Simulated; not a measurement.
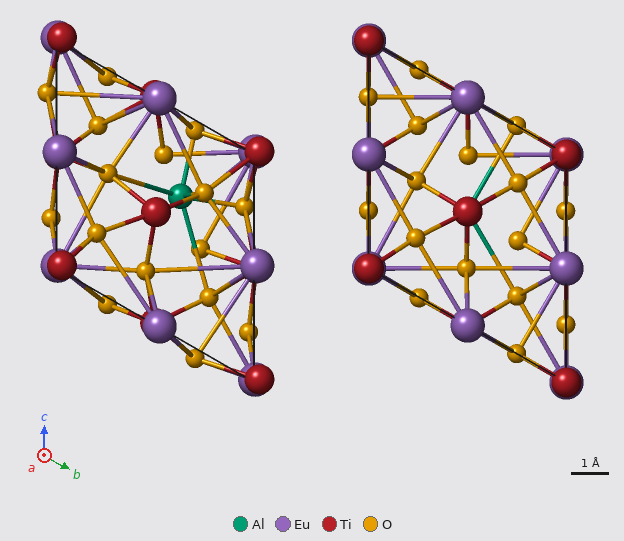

Two geometries of a defect cell of composition Eu3Ti4AlO12, drawn at one scale. One is the start of a relaxation, the other its converged end. The picture is a ball-and-stick view of the cell of the calculation (origin shifted), seen along the a axis.

Theory: DFT PBEsol, scalar-relativistic, plane waves, PAW. Set-up: plane-wave cutoff 420 eV; k-point mesh 4 × 4 × 4; occupations gaussian; smearing width 0.05 eV; mesh shifted by (0.5, 0.5, 0.5); collinear spin; atoms relaxed in a fixed cell; force threshold 0.03 eV/Å; at most 40 steps.

> Which of the two is the end point?

The left one is the relaxed one. Atoms near the defect were shaken at random by about 0.03 Å in each direction, so part of the fall in energy undoes that. The energy falls by 1.720 eV per cell of the calculation in 13 accepted moves (14 points after the start). Largest force component: 1.2 eV/Å at the start, 0.0032 eV/Å at the end. The line search rejected the trial step at point 12 of the run. The Al atom moves most: 0.85 Å along [1 1 1]. By element the largest moves are Al 0.85 Å, O 0.39 Å, Ti 0.17 Å, Eu 0.13 Å. The cell stays as it was. Among the contacts that change: Al–O 2.741 → 1.873 Å, Al–O 2.703 → 1.876 Å, Al–Ti 3.344 → 2.669 Å, Eu–O 2.659 → 3.103 Å. New bonds form, among them: Al–O (2.74 → 1.87 Å). Bond angles that change, for instance: Ti–O–Ti 178.7° → 156.2°, Ti–O–Ti 177.9° → 155.7°, Ti–O–Ti 179.1° → 157.3°. Cost: 4.9 min on 8 threads of AMD EPYC 9R45 96-Core Processor (Zen 5), on a shared host, peak memory 2.4 GiB.

Limits of the set-up: the periodic images lie only 6.7 Å apart, so the values are limited by the cell's size; 4f states are treated without a Hubbard U.
